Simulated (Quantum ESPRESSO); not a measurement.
# Carriers in Al3Ga5N8 (alloy, x = 0.625, one random ordering in a cell of 16 atoms, cell built by hand), part 2 of 7

Wanted: the gap, valleys, effective masses and constant-relaxation-time transport of Al3Ga5N8 (alloy, x = 0.625, one random ordering in a cell of 16 atoms, cell built by hand).

Quantum ESPRESSO 7.5; DFT PBEsol, scalar-relativistic, plane waves, GBRV ultrasoft pseudopotentials.

So far, gap on the ground-state mesh (eV): step 2 (a first look on a coarse mesh) 2.49.

The structure was built from a prototype and need not be the compound's stable phase.

## 3. Relaxation

Gaps and masses hang on the geometry, which is therefore relaxed at this level first.

Input file relax.in:

```
&control
   calculation = 'vc-relax'
   prefix = 'x'
   outdir = './tmp'
   pseudo_dir = './pseudo'
   tprnfor = .true.
   tstress = .true.
   forc_conv_thr = 2.0d-05
   etot_conv_thr = 1.0d-07
   nstep = 40
/
&system
   ibrav = 0
   nat = 16
   ntyp = 3
   ecutwfc = 45.0
   ecutrho = 270.0
   occupations = 'fixed'
   nbnd = 74
/
&electrons
   conv_thr = 1.0d-11
   mixing_beta = 0.7
   electron_maxstep = 100
/
&ions
/
&cell
   press_conv_thr = 0.1
/
ATOMIC_SPECIES
 Ga     69.7230  Ga.upf
 Al     26.9815  Al.upf
 N      14.0070  N.upf
CELL_PARAMETERS angstrom
    -3.150161000    3.150161000    4.455000000
     3.150161000   -3.150161000    4.455000000
     3.150161000    3.150161000   -4.455000000
ATOMIC_POSITIONS crystal
 Ga     0.250000000   0.250000000   0.500000000
 Ga     0.250000000   0.750000000   0.000000000
 Al     0.250000000   0.750000000   0.500000000
 Al     0.250000000   0.250000000   0.000000000
 Al     0.750000000   0.750000000   0.000000000
 Ga     0.750000000   0.250000000   0.500000000
 Ga     0.750000000   0.250000000   0.000000000
 Ga     0.750000000   0.750000000   0.500000000
 N      0.375000000   0.625000000   0.750000000
 N      0.375000000   0.125000000   0.250000000
 N      0.375000000   0.125000000   0.750000000
 N      0.375000000   0.625000000   0.250000000
 N      0.875000000   0.125000000   0.250000000
 N      0.875000000   0.625000000   0.750000000
 N      0.875000000   0.625000000   0.250000000
 N      0.875000000   0.125000000   0.750000000
K_POINTS automatic
 6 6 6 0 0 0
```

On the command line:

```bash
$ OMP_NUM_THREADS=1 mpirun -n 4 pw.x -nk 4 -in relax.in > relax.out
```

The program printed:

```text
[banners, grids, parts of the stress and lines that vanish by symmetry left out]
[banner, memory and clock lines left out]
Program PWSCF v.7.5

[...]
kinetic-energy cutoff     =      45.0000  Ry
     charge density cutoff     =     270.0000  Ry
     scf convergence threshold =      1.0E-11
[...]
energy convergence thresh.=      1.0E-07
     force convergence thresh. =      2.0E-05
     press convergence thresh. =      1.0E-01
     Exchange-correlation= SLA  PW   PSX  PSC
                           (   1   4  10   8   0   0   0)
[...]
8 Sym. Ops. (no inversion) found
[...]
number of k points=    30
[...]
End of self-consistent calculation
[...]
highest occupied, lowest unoccupied level (ev):     9.4134   11.9028
!    total energy              =   -2256.73310318 Ry
[...]
convergence has been achieved in  15 iterations
[...]
atom    1 type  1   force =     0.00064128    0.00064128   -0.00000000
     atom    2 type  1   force =    -0.00064128    0.00064128   -0.00000000
     atom    3 type  2   force =     0.00000000    0.00000000    0.00000000
     atom    4 type  2   force =     0.00000000   -0.00000000    0.00167198
     atom    5 type  2   force =    -0.00000000    0.00000000   -0.00167198
     atom    6 type  1   force =    -0.00000000    0.00000000   -0.00000000
     atom    7 type  1   force =     0.00064128   -0.00064128    0.00000000
     atom    8 type  1   force =    -0.00064128   -0.00064128   -0.00000000
     atom    9 type  3   force =    -0.00000000    0.00023100    0.04275187
     atom   10 type  3   force =    -0.00000000   -0.02973493    0.02132708
     atom   11 type  3   force =     0.00023100    0.00000000   -0.04275187
     atom   12 type  3   force =    -0.00023100   -0.00000000   -0.04275187
     atom   13 type  3   force =    -0.02973493    0.00000000   -0.02132708
     atom   14 type  3   force =     0.02973493    0.00000000   -0.02132708
[...]
Total force =     0.112588     Total SCF correction =     0.000005
[...]
total   stress  (Ry/bohr**3)                   (kbar)     P=       -0.40
[...]
number of bfgs steps    =   0
[...]
CELL_PARAMETERS (angstrom)
[...]
ATOMIC_POSITIONS (crystal)
Ga               0.2500538622        0.2500538622        0.5001077244
Ga               0.2500538622        0.7499461378       -0.0000000000
Al               0.2500000000        0.7500000000        0.5000000000
Al               0.2500993015        0.2500993015        0.0000000000
[...]
New effective cutoffs (rho, wfc):  269.72   45.00
[...]
End of self-consistent calculation
[...]
highest occupied, lowest unoccupied level (ev):     9.3927   11.8907
!    total energy              =   -2256.74269176 Ry
[...]
convergence has been achieved in  11 iterations
[...]
Total force =     0.057524     Total SCF correction =     0.000016
[...]
total   stress  (Ry/bohr**3)                   (kbar)     P=       -2.26
[...]
number of bfgs steps    =   1
[...]
CELL_PARAMETERS (angstrom)
[...]
ATOMIC_POSITIONS (crystal)
[...]
New effective cutoffs (rho, wfc):  270.27   45.09
[...]
End of self-consistent calculation
[...]
highest occupied, lowest unoccupied level (ev):     9.4043   11.9184
!    total energy              =   -2256.74603197 Ry
[...]
convergence has been achieved in  11 iterations
[...]
Total force =     0.002513     Total SCF correction =     0.000009
[...]
total   stress  (Ry/bohr**3)                   (kbar)     P=        1.42
[...]
number of bfgs steps    =   2
[...]
CELL_PARAMETERS (angstrom)
[...]
ATOMIC_POSITIONS (crystal)
[...]
New effective cutoffs (rho, wfc):  270.25   45.08
[...]
End of self-consistent calculation
[...]
highest occupied, lowest unoccupied level (ev):     9.3945   11.9036
!    total energy              =   -2256.74604383 Ry
[...]
convergence has been achieved in   8 iterations
[...]
Total force =     0.000775     Total SCF correction =     0.000003
[...]
total   stress  (Ry/bohr**3)                   (kbar)     P=       -0.01
[...]
number of bfgs steps    =   3
[...]
CELL_PARAMETERS (angstrom)
[...]
ATOMIC_POSITIONS (crystal)
[...]
New effective cutoffs (rho, wfc):  270.35   45.10
[...]
highest occupied, lowest unoccupied level (ev):     9.3932   11.9039
!    total energy              =   -2256.74604938 Ry
[...]
convergence has been achieved in   6 iterations
[...]
Total force =     0.000161     Total SCF correction =     0.000001
[...]
total   stress  (Ry/bohr**3)                   (kbar)     P=        0.01
[...]
number of bfgs steps    =  10
[...]
CELL_PARAMETERS (angstrom)
[...]
ATOMIC_POSITIONS (crystal)
[...]
New effective cutoffs (rho, wfc):  270.67   45.15
[...]
End of self-consistent calculation
[...]
highest occupied, lowest unoccupied level (ev):     9.3932   11.9038
!    total energy              =   -2256.74604942 Ry
[...]
convergence has been achieved in   6 iterations
[...]
Total force =     0.000131     Total SCF correction =     0.000001
[...]
total   stress  (Ry/bohr**3)                   (kbar)     P=        0.01
[...]
number of bfgs steps    =  11
[...]
CELL_PARAMETERS (angstrom)
[...]
ATOMIC_POSITIONS (crystal)
[...]
New effective cutoffs (rho, wfc):  270.67   45.15
[...]
End of self-consistent calculation
[...]
highest occupied, lowest unoccupied level (ev):     9.3933   11.9038
!    total energy              =   -2256.74604945 Ry
[...]
convergence has been achieved in   6 iterations
[...]
Total force =     0.000055     Total SCF correction =     0.000001
[...]
total   stress  (Ry/bohr**3)                   (kbar)     P=       -0.00
[...]
number of bfgs steps    =  12
[...]
small trust_radius: resetting bfgs history
[...]
CELL_PARAMETERS (angstrom)
[...]
ATOMIC_POSITIONS (crystal)
[...]
New effective cutoffs (rho, wfc):  270.67   45.15
[...]
End of self-consistent calculation
[...]
highest occupied, lowest unoccupied level (ev):     9.3933   11.9038
!    total energy              =   -2256.74604945 Ry
[...]
convergence has been achieved in   5 iterations
[...]
Total force =     0.000024     Total SCF correction =     0.000000
[...]
total   stress  (Ry/bohr**3)                   (kbar)     P=       -0.00
[...]
bfgs converged in  14 scf cycles and  13 bfgs steps
[...]
End of BFGS Geometry Optimization
     Final enthalpy           =   -2256.7460494494 Ry
     File ./tmp/x.bfgs deleted, as requested
[...]
CELL_PARAMETERS (angstrom)
[...]
ATOMIC_POSITIONS (crystal)
[...]
N                0.8800456932        0.6300905363        0.2499551569
N                0.8827233744        0.1276457079        0.7550776665
[...]
Final scf calculation at the relaxed structure.
[...]
kinetic-energy cutoff     =      45.0000  Ry
     charge density cutoff     =     270.0000  Ry
     scf convergence threshold =      1.0E-13
[...]
press convergence thresh. =      1.0E-01
     Exchange-correlation= SLA  PW   PSX  PSC
                           (   1   4  10   8   0   0   0)
[...]
8 Sym. Ops. (no inversion) found
[...]
number of k points=    30
[...]
c_bands:  1 eigenvalues not converged
     c_bands:  1 eigenvalues not converged
     c_bands:  1 eigenvalues not converged
     c_bands:  1 eigenvalues not converged
[...]
End of self-consistent calculation
[...]
highest occupied, lowest unoccupied level (ev):     9.3933   11.9038
!    total energy              =   -2256.74596802 Ry
[...]
convergence has been achieved in  17 iterations
[...]
atom    9 type  3   force =    -0.00000000    0.00000082    0.00000531
     atom   10 type  3   force =    -0.00000000    0.00000207   -0.00000234
     atom   11 type  3   force =     0.00000082    0.00000000   -0.00000531
     atom   12 type  3   force =    -0.00000082   -0.00000000   -0.00000531
     atom   13 type  3   force =     0.00000207    0.00000000    0.00000234
     atom   14 type  3   force =    -0.00000207    0.00000000    0.00000234
     atom   15 type  3   force =    -0.00000000   -0.00000082    0.00000531
     atom   16 type  3   force =     0.00000000   -0.00000207   -0.00000234
     Total force =     0.000024     Total SCF correction =     0.000000
[...]
total   stress  (Ry/bohr**3)                   (kbar)     P=       -0.02
[...]
XML data file, charge density, pseudopotentials, collected wavefunctions
```

Elapsed: 25 min, on 4 MPI ranks of Arm Neoverse V2, shared host; peak memory 0.27 GiB; 1.7 h of CPU time.

Step by step:

```
step  energy less that of the first step (eV)  largest force (eV/Å)  volume (Å³)
   1                                   0.0000                1.0992       176.84
   2                                  -0.1305                0.5547       176.80
   3                                  -0.1759                0.0302       176.38
   4                                  -0.1761                0.0132       176.51
   5                                  -0.1761                0.0033       176.53
   6                                  -0.1761                0.0039       176.53
   7                                  -0.1761                0.0031       176.52
   8                                  -0.1761                0.0019       176.51
   9                                  -0.1761                0.0020       176.51
  10                                  -0.1761                0.0029       176.51
  11                                  -0.1761                0.0029       176.51
  12                                  -0.1761                0.0023       176.51
  13                                  -0.1761                0.0008       176.51
  14                                  -0.1761                0.0004       176.51
  15                                  -0.1750                0.0004       176.51
```

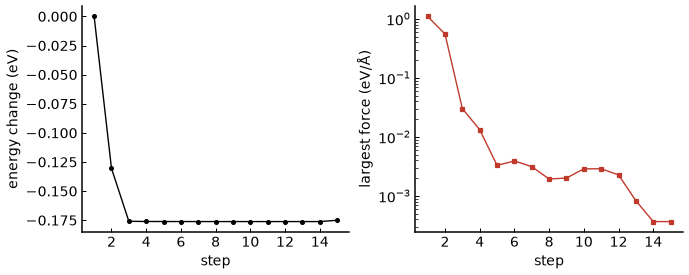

Energy and largest force along the relaxation.

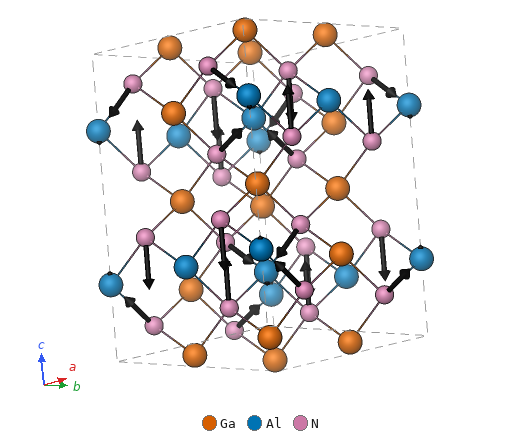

Displacements in the relaxation, exaggerated, measured against the changing cell; the longest in the cell stands for 0.05 Å. Some periodic images of atoms are drawn too.

```csv
"conventional cell, symmetrised",before,after,change
a (Å),6.300,6.301,+0.0 %
b (Å),6.300,6.301,+0.0 %
c (Å),8.910,8.892,-0.2 %
volume (Å³/atom),11.05,11.03,-0.2 %
```

The atoms that moved most (Å, as changes of fractional coordinates times the final cell):

```csv
atom,dx,dy,dz,length
N9,0.000,0.000,0.045,0.045
N12,0.000,0.000,-0.045,0.045
N15,0.000,0.000,0.045,0.045
N11,0.000,0.000,-0.045,0.045
N16,0.000,0.032,0.024,0.040
N13,-0.032,0.000,-0.024,0.040
N10,0.000,-0.032,0.024,0.040
N14,0.032,0.000,-0.024,0.040
```

This step gave:

```yaml
free_energy: -30704.5931 eV
energy_per_atom: -1919.0371 eV
volume_per_atom: 11.03 Å³
pressure: -0.002333 GPa
gap_on_the_ground_state_mesh: 2.511 eV
```

The relaxation ends with a largest force of 3.7e-4 eV/Å.

(Part 2 of 7 ends here.)

[Launcher and loader lines and one remark on files are left out of these logs.]

[Logs are printed without paths, hosts, clocks, repeated set-up lines and the standing remarks that a program may print on its own settings, such as how far it seeks lower states.]

[Hosts, paths, dates, database ids (printed as entryN), source tags and the programs' standing remarks are cut or masked in the printed files.]
